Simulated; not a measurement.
# Nb3Ru: one candidate structure

Aim: relax Nb3Ru from this start, ReO3 type (Pm-3m, No. 221), and see where it ends.

Program: an electronic-structure code. Level of theory: DFT PBE, scalar-relativistic, plane waves, PAW. These are calculated values, not measurements.

### Step 1. The system as given

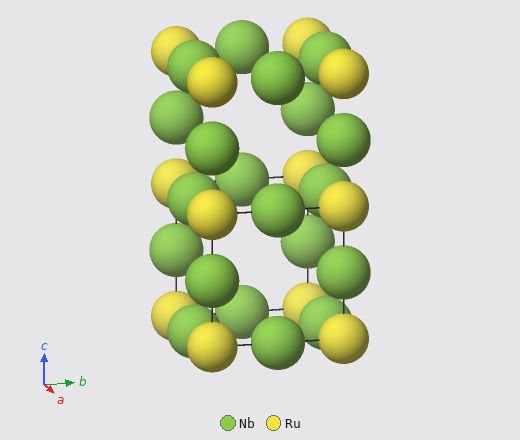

The starting structure, seen slightly off an axis (niobium green, ruthenium yellow). 1×1×2 cells are drawn. Atoms on the faces are drawn again on the opposite ones.

Structure file:

```xyz
4
Lattice="4.2350 0.0000 0.0000 0.0000 4.2350 0.0000 0.0000 0.0000 4.2350" Properties=species:S:1:pos:R:3 pbc="T T T"
Nb    2.1175    0.0000    0.0000
Nb    0.0000    2.1175    0.0000
Nb    0.0000    0.0000    2.1175
Ru    0.0000    0.0000    0.0000
```

This is candidate A: ReO3 type (Pm-3m, No. 221).

### Step 2. A first look at the start (candidate A)

input.yaml

```yaml
crystal:
  lattice:
    - [4.2350021856, 0.0, 0.0]
    - [0.0, 4.2350021856, 0.0]
    - [0.0, 0.0, 4.2350021856]
  atoms:
    - { symbol: Nb, position: [0.5, 0.0, 0.0] }
    - { symbol: Nb, position: [0.0, 0.5, 0.0] }
    - { symbol: Nb, position: [0.0, 0.0, 0.5] }
    - { symbol: Ru, position: [0.0, 0.0, 0.0] }
basis:
  ecutwfc: 420
kpoints:
  mp_grid: { grid: [4, 4, 4] }
hamiltonian:
  xc: pbe
scf:
  occupations: { method: gaussian, width: 0.1 }
  lower_state_search: "off"
output:
  forces: true
  stress: true
  eigenvalues: true
```

Run with:

```sh
dft run input.yaml --threads 1 --pin off --max-ram 2560MiB --backend cpu --events-out ev --progress --plain --runs-dir out
```

Standard output, cut to the lines that bear on the results:

```text
Warning: RAYON_NUM_THREADS=1 ignored (pool sized by the plan → 1); use --threads N
[...]
Pseudopotentials: kind: paw
Pseudopotential: Nb, paw, valence charge 13, recommended cutoff 420 eV (normal), Nb.paw
Pseudopotential: Ru, paw, valence charge 16, recommended cutoff 420 eV (normal), Ru.paw
Functional definition: PBE
[...]
Crystal: 4 atoms, lattice volume = 75.956 Å³
Basis set: ecut = 420 eV, 1503 PW (Γ), exchange–correlation on 60×60×60 points (8 copies of the dense FFT grid, shifted against one another)
Bands: 33, of which v1, the nominal top of the filled ones, is band 28 counted from 1 (27 counted from 0)
Symmetry: 48 space group operations
Space group: Pm-3m (ITA 221), of the structure as read, at distance tolerance 4.2e-5 Å
[...]
SCF converged after 7 iterations
Free energy (F): -19521.759846 eV
[...]
E sigma→0 (E₀):  -19521.748377 eV
Entropy (-TS):   -0.022939 eV (-5.735 meV/atom)
Fermi energy:    16.941214 eV
[...]
--- Forces (eV/Å), atoms counted from 1 ---
  atom   1  Nb     0.00000000    -0.00000000     0.00000000
  atom   2  Nb     0.00000000    -0.00000000    -0.00000000
  atom   3  Nb     0.00000000     0.00000000     0.00000000
  atom   4  Ru    -0.00000000     0.00000000    -0.00000000
[...]
--- Stress (GPa, compression-positive) ---
       81.604622      -0.000000       0.000000
        0.000000      81.604622       0.000000
       -0.000000       0.000000      81.604622
  P = ⅓ Tr σ = 81.6046 GPa (816.046 kbar)
--- Band table (eV; the first three rows and the last of 10) ---
[...]
```

It took 1.5 s on 1 thread of Arm Neoverse V2, shared host; peak memory 0.31 GiB.

From the probe: pressure 81.6 GPa, largest force 0.00 eV/Å, gap on this mesh none (metal). Stress or forces are large, so a loose relaxation on a coarse mesh comes first.

### Step 3. Coarse relaxation (candidate A)

Edit input.yaml of step 2 so:

```diff
@@ -23 +23,6 @@
   eigenvalues: true
+relax:
+  adjacent_minimum: "off"
+  f_tol: 0.04
+  max_steps: 70
+  cell: { stress_tol: 0.4 }
```

Run with:

```sh
dft run input.yaml --threads 1 --pin off --max-ram 2560MiB --backend cpu --events-out ev --progress --plain --runs-dir out
```

Standard output:

```text
Warning: RAYON_NUM_THREADS=1 ignored (pool sized by the plan → 1); use --threads N
Engine: dft, aarch64-unknown-linux-gnu
Pseudopotentials: kind: paw
Pseudopotential: Nb, paw, valence charge 13, recommended cutoff 420 eV (normal), Nb.paw
Pseudopotential: Ru, paw, valence charge 16, recommended cutoff 420 eV (normal), Ru.paw
Functional definition: PBE
  parameter kappa = 0.804
  parameter beta = 0.06672455060314922
  exchange = pbe_x(kappa = kappa, mu = beta*pi^2/3)
  correlation = pbe_c(beta = beta)
Crystal: 4 atoms, lattice volume = 75.956 Å³
Basis set: ecut = 420 eV, 1503 PW (Γ), exchange–correlation on 60×60×60 points (8 copies of the dense FFT grid, shifted against one another)
Bands: 33, of which v1, the nominal top of the filled ones, is band 28 counted from 1 (27 counted from 0)
Symmetry: 48 space group operations
Space group: Pm-3m (ITA 221), of the structure as read, at distance tolerance 4.2e-5 Å
k-points: 10 of 64
Non-local potential: Nb, projectors of the file, l = 0: 3, l = 1: 2, l = 2: 2, l = 3: 1
Non-local potential: Ru, projectors of the file, l = 0: 3, l = 1: 2, l = 2: 2, l = 3: 1
PAW form: soft (Blöchl's): semilocal exchange-correlation on the pseudo side does not see the compensation charge
PAW one-centre angular grid: Nb, 590 points (default); XC on 64 Gauss nodes
PAW one-centre angular grid: Ru, 590 points (default); XC on 64 Gauss nodes
Initial density: superposition of atomic densities (neutral atoms: chi_scale 0, normalization atom), corrected by the library's trained network
Initial wavefunctions: pseudopotential atomic-orbital guess
Functional: x = pbe(κ = 0.804, μ = 0.2195149727645171), c = pbe(β = 0.06672455060314922)
SCF iter   1: F=—  HF=-19521.959195 eV  |F-HF|=—  |Δ(HF+E_count)|=         —  Δρ=2.81e-2  dr2=1.18e0  ethr=1.77e-3  ⟨swp⟩=6.3  Hψ=1413  notcnv=0
preconditioner: auto → LDOS  [insulator: Δε(μ)=0.136 eV  Ē_g=5.103 eV  σ=0.100 eV  W_gap=0.63  n_scr=26 (ndim 8)  ℏωp=20.4 eV  f_vac=0.024  D(μ)=3.95/eV (n_scr^D=32)  ε∞_Penn≈17.0  β→1.0]
SCF iter   2: F=—  HF=-19521.785600 eV  |F-HF|=—  |Δ(HF+E_count)|=   1.74e-1  Δρ=1.69e-2  dr2=2.46e-1  ethr=1.77e-3  ⟨swp⟩=2.2  Hψ=569  notcnv=0  defer=6
SCF iter   3: F=—  HF=-19521.760873 eV  |F-HF|=—  |Δ(HF+E_count)|=   2.47e-2  Δρ=3.04e-3  dr2=7.87e-3  ethr=4.47e-4  ⟨swp⟩=2.0  Hψ=494  notcnv=0  defer=7
SCF iter   4: F=—  HF=-19521.759688 eV  |F-HF|=—  |Δ(HF+E_count)|=   1.19e-3  Δρ=6.36e-4  dr2=3.37e-4  ethr=1.43e-5  ⟨swp⟩=2.1  Hψ=527  notcnv=0  defer=6
SCF iter   5: F=—  HF=-19521.759698 eV  |F-HF|=—  |Δ(HF+E_count)|=   9.81e-6  Δρ=1.00e-4  dr2=4.77e-6  ethr=6.12e-7  ⟨swp⟩=2.0  Hψ=420  notcnv=0  defer=6
SCF iter   6: F=—  HF=-19521.759846 eV  |F-HF|=—  |Δ(HF+E_count)|=   1.49e-4  Δρ=2.23e-5  dr2=2.61e-7  ethr=8.67e-9  ⟨swp⟩=2.1  Hψ=579  notcnv=0  defer=6
SCF iter   7: F=-19521.759846 eV  HF=-19521.759846 eV  |F-HF|=9.33e-9  |Δ(HF+E_count)|=   2.53e-8  Δρ=4.19e-6  dr2=1.18e-8  ethr=1.82e-10  ⟨swp⟩=8.2  Hψ=1463  notcnv=0
SCF 1 converged in 7 iterations: F = -19521.759846 eV  dr2 = 1.18e-8
relax step   1: F+E_penalty+E_count = -19521.75984639 eV  Δ(F+E_penalty+E_count) = +0.000e0 eV  max|allowed force component| = 1.249e-29 eV/Å  Δτ_max = 0.0000 Å  P = +81.605 GPa  Ω = 75.956 Å³  (7 SCF iters, dr2 threshold 1.00e-7 eV, accepted)
Crystal: 4 atoms, lattice volume = 87.791 Å³
Basis set: ecut = 420 eV, 1743 PW (Γ), exchange–correlation on 60×60×60 points (8 copies of the dense FFT grid, shifted against one another)
Initial density: handed on by an earlier stage of this run
Initial wavefunctions: those handed on with the density
iter 1 solved again at ethr=1.11e-4 eV; its pass at ethr=3.10e-3 eV (dr2=6.13e-2 eV) is discarded
SCF iter   1: F=—  HF=-19526.152648 eV  |F-HF|=—  |Δ(HF+E_count)|=         —  Δρ=8.63e-3  dr2=6.03e-2  ethr=1.11e-4  ⟨swp⟩=1.4  Hψ=1890  notcnv=0
preconditioner: auto → LDOS  [insulator: Δε(μ)=0.390 eV  Ē_g=4.557 eV  σ=0.100 eV  W_gap=0.96  n_scr=26 (ndim 8)  ℏωp=19.0 eV  f_vac=0.041  D(μ)=1.03/eV (n_scr^D=6)  ε∞_Penn≈18.4  β→1.0]
SCF iter   2: F=—  HF=-19526.151635 eV  |F-HF|=—  |Δ(HF+E_count)|=   1.01e-3  Δρ=5.42e-3  dr2=2.79e-2  ethr=1.10e-4  ⟨swp⟩=2.0  Hψ=650  notcnv=0
SCF iter   3: F=—  HF=-19526.141131 eV  |F-HF|=—  |Δ(HF+E_count)|=   1.05e-2  Δρ=9.88e-4  dr2=1.34e-3  ethr=5.07e-5  ⟨swp⟩=2.2  Hψ=595  notcnv=0
SCF iter   4: F=—  HF=-19526.141074 eV  |F-HF|=—  |Δ(HF+E_count)|=   5.78e-5  Δρ=7.18e-4  dr2=7.77e-4  ethr=2.43e-6  ⟨swp⟩=2.0  Hψ=587  notcnv=0
SCF iter   5: F=—  HF=-19526.140963 eV  |F-HF|=—  |Δ(HF+E_count)|=   1.10e-4  Δρ=1.81e-4  dr2=5.48e-5  ethr=1.41e-6  ⟨swp⟩=2.0  Hψ=393  notcnv=0
SCF iter   6: F=—  HF=-19526.141065 eV  |F-HF|=—  |Δ(HF+E_count)|=   1.01e-4  Δρ=3.04e-5  dr2=1.15e-6  ethr=9.96e-8  ⟨swp⟩=2.0  Hψ=416  notcnv=0
SCF iter   7: F=-19526.141065 eV  HF=-19526.141065 eV  |F-HF|=3.84e-9  |Δ(HF+E_count)|=   3.05e-8  Δρ=2.97e-6  dr2=8.17e-9  ethr=7.27e-10  ⟨swp⟩=6.3  Hψ=1242  notcnv=0
SCF 2 converged in 7 iterations: F = -19526.141065 eV  dr2 = 8.17e-9
relax step   2: F+E_penalty+E_count = -19526.14106451 eV  Δ(F+E_penalty+E_count) = -4.381e0 eV  max|allowed force component| = 3.829e-30 eV/Å  Δτ_max = 0.0000 Å  P = +39.228 GPa  Ω = 87.791 Å³  energy of the carried Pulay correction = -3.834e-3 eV  (7 SCF iters, dr2 threshold 4.00e-7 eV, accepted)
Crystal: 4 atoms, lattice volume = 100.603 Å³
Basis set: ecut = 420 eV, 1935 PW (Γ), exchange–correlation on 60×60×60 points (8 copies of the dense FFT grid, shifted against one another)
iter 1 solved again at ethr=5.87e-5 eV; its pass at ethr=3.10e-3 eV (dr2=3.23e-2 eV) is discarded
SCF iter   1: F=—  HF=-19528.162233 eV  |F-HF|=—  |Δ(HF+E_count)|=         —  Δρ=6.58e-3  dr2=3.02e-2  ethr=5.87e-5  ⟨swp⟩=2.0  Hψ=1872  notcnv=0
preconditioner: auto → LDOS  [metal: Δε(μ)=0.063 eV  Ē_g=3.928 eV  σ=0.100 eV  W_gap=0.32  n_scr=26 (ndim 8)  ℏωp=17.8 eV  f_vac=0.051  D(μ)=3.58/eV (n_scr^D=26)  β→1.0]
SCF iter   2: F=—  HF=-19528.162330 eV  |F-HF|=—  |Δ(HF+E_count)|=   9.74e-5  Δρ=2.51e-3  dr2=4.93e-3  ethr=5.50e-5  ⟨swp⟩=2.0  Hψ=649  notcnv=0
SCF iter   3: F=—  HF=-19528.160809 eV  |F-HF|=—  |Δ(HF+E_count)|=   1.52e-3  Δρ=5.92e-4  dr2=5.33e-4  ethr=8.96e-6  ⟨swp⟩=2.0  Hψ=604  notcnv=0
SCF iter   4: F=—  HF=-19528.160811 eV  |F-HF|=—  |Δ(HF+E_count)|=   2.40e-6  Δρ=4.20e-4  dr2=2.86e-4  ethr=9.69e-7  ⟨swp⟩=2.0  Hψ=548  notcnv=0
SCF iter   5: F=—  HF=-19528.160650 eV  |F-HF|=—  |Δ(HF+E_count)|=   1.61e-4  Δρ=5.85e-5  dr2=6.47e-6  ethr=5.20e-7  ⟨swp⟩=2.0  Hψ=400  notcnv=0
SCF iter   6: F=—  HF=-19528.160652 eV  |F-HF|=—  |Δ(HF+E_count)|=   1.89e-6  Δρ=3.65e-5  dr2=1.61e-6  ethr=1.18e-8  ⟨swp⟩=2.0  Hψ=552  notcnv=0
SCF iter   7: F=-19528.160652 eV  HF=-19528.160652 eV  |F-HF|=9.09e-9  |Δ(HF+E_count)|=   2.21e-7  Δρ=6.11e-6  dr2=4.97e-8  ethr=7.27e-10  ⟨swp⟩=3.3  Hψ=1291  notcnv=0
SCF 3 converged in 7 iterations: F = -19528.160652 eV  dr2 = 4.97e-8
relax step   3: F+E_penalty+E_count = -19528.16065186 eV  Δ(F+E_penalty+E_count) = -2.020e0 eV  max|allowed force component| = 4.667e-30 eV/Å  Δτ_max = 0.0000 Å  P = +13.659 GPa  Ω = 100.603 Å³  energy of the carried Pulay correction = -7.410e-3 eV  (7 SCF iters, dr2 threshold 4.00e-7 eV, accepted)
[... 13 lines left out ...]
relax step   4: F+E_penalty+E_count = -19528.56810240 eV  Δ(F+E_penalty+E_count) = -4.075e-1 eV  max|allowed force component| = 7.675e-30 eV/Å  Δτ_max = 0.0000 Å  P = +2.562 GPa  Ω = 109.087 Å³  energy of the carried Pulay correction = -9.511e-3 eV  (7 SCF iters, dr2 threshold 4.00e-7 eV, accepted)
[... 11 lines left out ...]
relax step   5: F+E_penalty+E_count = -19528.58681737 eV  Δ(F+E_penalty+E_count) = -1.871e-2 eV  max|allowed force component| = 1.874e-30 eV/Å  Δτ_max = 0.0000 Å  P = -0.156 GPa  Ω = 111.688 Å³  energy of the carried Pulay correction = -1.012e-2 eV  (6 SCF iters, dr2 threshold 4.00e-7 eV, accepted)
[... 11 lines left out ...]
relax step   6: F+E_penalty+E_count = -19528.65662715 eV  Δ(F+E_penalty+E_count) = -6.981e-2 eV  max|allowed force component| = 2.671e-30 eV/Å  Δτ_max = 0.0000 Å  P = +1.012 GPa  Ω = 111.688 Å³  stress off target by 1.01e0 GPa  SCF on the basis re-selected at this cell (its energy is not comparable with the rows above)  (6 SCF iters)
[... 11 lines left out ...]
relax step   7: F+E_penalty+E_count = -19528.65997290 eV  Δ(F+E_penalty+E_count) = -3.346e-3 eV  max|allowed force component| = 5.538e-30 eV/Å  Δτ_max = 0.0000 Å  P = +0.096 GPa  Ω = 112.715 Å³  energy of the carried Pulay correction = -1.906e-4 eV  (5 SCF iters, dr2 threshold 4.00e-7 eV, accepted)
iter 1 solved again at ethr=1.21e-7 eV; its pass at ethr=3.10e-3 eV (dr2=6.67e-5 eV) is discarded
SCF iter   1: F=—  HF=-19528.660116 eV  |F-HF|=—  |Δ(HF+E_count)|=         —  Δρ=2.88e-5  dr2=2.04e-7  ethr=1.21e-7  ⟨swp⟩=3.8  Hψ=2256  notcnv=0
preconditioner: auto → LDOS  [metal: Δε(μ)=0.068 eV  Ē_g=3.437 eV  σ=0.100 eV  W_gap=0.35  n_scr=26 (ndim 8)  ℏωp=16.8 eV  f_vac=0.064  D(μ)=6.91/eV (n_scr^D=80)  β→1.0]
SCF iter   2: F=—  HF=-19528.660126 eV  |F-HF|=—  |Δ(HF+E_count)|=   9.96e-6  Δρ=1.45e-5  dr2=3.46e-7  ethr=3.71e-10  ⟨swp⟩=3.1  Hψ=672  notcnv=0
SCF iter   3: F=—  HF=-19528.660126 eV  |F-HF|=—  |Δ(HF+E_count)|=   3.65e-8  Δρ=5.44e-6  dr2=4.14e-8  ethr=3.71e-10  ⟨swp⟩=2.0  Hψ=544  notcnv=0
SCF iter   4: F=-19528.660126 eV  HF=-19528.660126 eV  |F-HF|=2.36e-10  |Δ(HF+E_count)|=   5.34e-9  Δρ=8.78e-7  dr2=6.97e-10  ethr=4.65e-12  ⟨swp⟩=3.7  Hψ=1504  notcnv=0
SCF 8 converged in 4 iterations: F = -19528.660126 eV  dr2 = 6.97e-10
relax step   8: F+E_penalty+E_count = -19528.66012622 eV  Δ(F+E_penalty+E_count) = -1.533e-4 eV  max|allowed force component| = 5.440e-30 eV/Å  Δτ_max = 0.0000 Å  P = +0.094 GPa  Ω = 112.715 Å³  stress off target by 9.44e-2 GPa  SCF on the basis re-selected at this cell (its energy is not comparable with the rows above)  (4 SCF iters)
basis re-selected at this cell: Δ(F+E_penalty+E_count) = -1.533e-4 eV, ΔP = -0.002 GPa vs the last step (what re-selecting the basis moved, of the pressure what is left beyond the Pulay correction that the steps carried, after the strain that the cell walked since its last selection, with what the two solves' SCF thresholds leave and, on support functions, any second-order correction that the steps lacked; it is no measure of the basis error at this ecutwfc). This SCF's stress stands 9.44e-2 GPa from its target on what of the cell is left free (relax.cell.stress_tol is 4.00e-1 GPa) and its largest allowed force component is 5.44e-30 eV/Å (relax.f_tol is 4.00e-2 eV/Å): within both
SCF converged after 4 iterations
Free energy (F): -19528.660126 eV
Harris-Foulkes:  -19528.660126 eV  (|F-HF|=2.36e-10)
Internal energy: -19528.625563 eV  (E = F + TS)
E sigma→0 (E₀):  -19528.642845 eV
Entropy (-TS):   -0.034563 eV (-8.641 meV/atom)
Fermi energy:    10.112702 eV
--- Per-component energies (eV) ---
  E_band       = -804.693285
  E_kinetic    = 1689.473831
  E_local      = -6708.690154  (includes V_loc(G=0)·N_el)
  E_nonlocal   = 707.115994
  E_hartree    = 2460.910480
  E_xc         = -709.328542
  E_vxc        = -867.435377  (∫ρ·V_xc dr)
  E_paw        = -12682.579104  (= ΣΔE_a)
  E_vpaw       = -546.979097  (= ΣTr[D̂ρ^β])
  E_aug_tail   = -0.000165  (compensation charges beyond the density's cutoff)
  E_ewald      = -4285.527902
  E_smearing   = -0.034563  (= −TS)
  E_closure    = 0.000000  (closes the sum)
  Σ components = -19528.660126   (vs F -19528.660126, Δ=0.00e0)
--- Forces (eV/Å), atoms counted from 1 ---
  atom   1  Nb    -0.00000000     0.00000000     0.00000000
  atom   2  Nb     0.00000000    -0.00000000     0.00000000
  atom   3  Nb    -0.00000000    -0.00000000     0.00000000
  atom   4  Ru     0.00000000    -0.00000000     0.00000000
  max |Σ_I F_I| component: 7.69e-30 eV/Å
--- Stress (GPa, compression-positive) ---
        0.094413       0.000000      -0.000000
        0.000000       0.094413      -0.000000
       -0.000000      -0.000000       0.094413
  P = ⅓ Tr σ = 0.0944 GPa (0.944 kbar)
--- Band table (eV; the first three rows and the last of 10) ---
  k-point 0: bands = ["-63.0211", "-45.2823", "-45.2575", "-45.2575", "-33.2056", "-33.2056", "-33.2056", "-21.3632", "-21.3632", "-21.3632", "-21.2479", "-21.2479", "-21.2479", "-21.2039", "-21.2039", "-21.2039", "4.8483", "5.1866", "5.1866", "5.1866", "5.2195", "5.2195", "7.8043", "8.8542", "8.8542", "11.0607", "11.0607", "11.0607", "12.3714", "12.3714", "12.3714", "12.5953", "12.6489"]
  k-point 1: bands = ["-63.0209", "-45.2813", "-45.2645", "-45.2574", "-33.2054", "-33.2054", "-33.1666", "-21.4109", "-21.3515", "-21.3515", "-21.2542", "-21.2542", "-21.2524", "-21.2489", "-21.2122", "-21.2122", "5.0903", "5.2173", "5.2366", "5.5394", "5.5394", "6.0382", "8.1357", "8.7916", "9.2300", "10.5391", "10.5391", "10.9297", "10.9829", "10.9829", "11.1261", "12.0889", "12.6499"]
  k-point 2: bands = ["-63.0207", "-45.2778", "-45.2740", "-45.2574", "-33.2051", "-33.2051", "-33.1272", "-21.4824", "-21.3355", "-21.3355", "-21.2766", "-21.2663", "-21.2663", "-21.2499", "-21.2188", "-21.2188", "5.2336", "5.2489", "5.2532", "6.0135", "6.0135", "7.8038", "8.1110", "8.8942", "9.4877", "9.4877", "9.8488", "10.1721", "10.8012", "10.8331", "10.8331", "11.2942", "11.3058"]
  k-point 9: bands = ["-63.0201", "-45.2777", "-45.2777", "-45.2777", "-33.1261", "-33.1261", "-33.1261", "-21.6111", "-21.4167", "-21.4167", "-21.3586", "-21.3586", "-21.3586", "-21.1763", "-21.1763", "-21.1763", "7.1353", "7.1353", "7.1353", "7.5866", "7.5866", "7.5866", "8.0527", "8.0527", "8.5934", "9.7480", "9.7480", "9.7480", "9.9289", "10.6566", "10.6566", "10.6566", "11.6785"]
--- Relaxed structure (6 steps of the walk, 6 accepted, 2 SCFs on fresh bases) ---
  F+E_penalty+E_count = -19528.66012622 eV   max|allowed force component| = 5.440e-30 eV/Å   (the final SCF, on the basis selected at the relaxed cell)
  cell:  # Å, volume = 112.7153 Å³
    - [4.830525142162391, -3.2740809054583e-33, -2.0222264416065976e-33]
    - [-5.39260384428426e-33, 4.830525142162391, 2.5679065925163143e-34]
    - [-2.0222264416065976e-33, 2.5679065925163143e-34, 4.830525142162391]
  atoms:
    - { symbol: Nb, position: [0.5, 7.124204510533559e-38, 1.1102656378525561e-38] }
    - { symbol: Nb, position: [-6.661593827132442e-38, 0.5, -1.8504427303057406e-38] }
    - { symbol: Nb, position: [-5.181239643163679e-38, 2.192774634788573e-37, 0.5] }
    - { symbol: Ru, position: [-9.622302193866157e-38, -6.569071690321424e-38, -1.8504427297019119e-38] }
```

It took 15 s on 1 thread of Arm Neoverse V2, shared host; peak memory 0.37 GiB.

Relaxation path:

| step | energy from step 1 (eV/cell) | largest force component (eV/Å) | pressure (GPa) | volume (Å³) |
| --- | --- | --- | --- | --- |
| 1 | 0.0000 | 0.0000 | 81.60 | 75.96 |
| 2 | -4.3812 | 0.0000 | 39.23 | 87.79 |
| 3 | -6.4008 | 0.0000 | 13.66 | 100.60 |
| 4 | -6.8083 | 0.0000 | 2.56 | 109.09 |
| 5 | -6.8270 | 0.0000 | -0.16 | 111.69 |
| 6 | -6.8968 | 0.0000 | 1.01 | 111.69 |
| 7 | -6.9001 | 0.0000 | 0.10 | 112.72 |
| 8 | -6.9003 | 0.0000 | 0.09 | 112.72 |

Step 1 is the start. Steps 6, 8 each repeat the geometry before them on a plane-wave basis chosen anew, so the energy can jump there without any move.

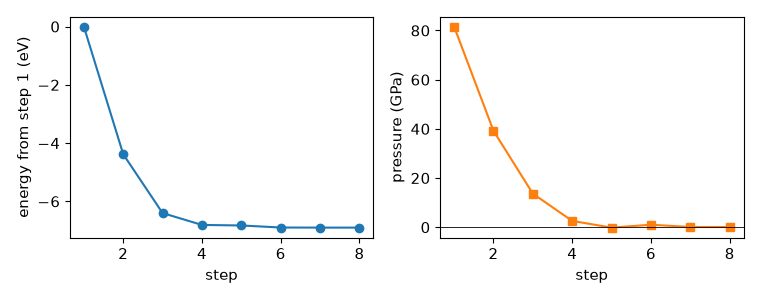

Energy and pressure along the relaxation.

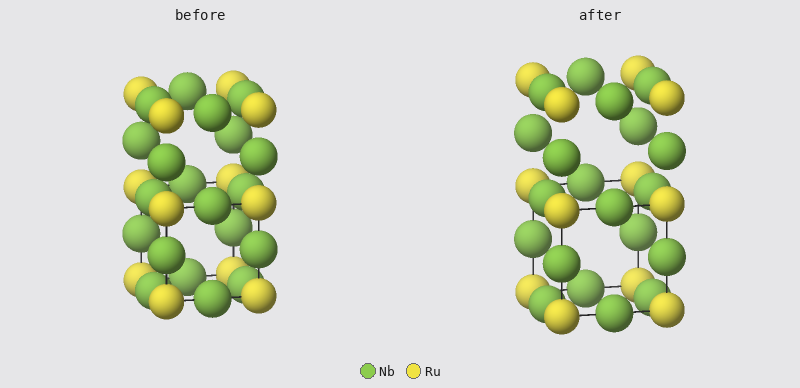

Before and after, at one scale.

|  | before | after | change |
| --- | --- | --- | --- |
| a (Å) | 4.235 | 4.831 | +14.1 % |
| b (Å) | 4.235 | 4.831 | +14.1 % |
| c (Å) | 4.235 | 4.831 | +14.1 % |
| volume (Å³/atom) | 18.99 | 28.18 | +48.4 % |
| shortest distance (Å) | 2.118 | 2.415 | +14.1 % |
| space group (0.01 Å) | Pm-3m | Pm-3m | same |

Forces and stress were held to the start's 48 operations: a distortion of lower symmetry was not tested.

(Continued in part 2 of 3.)
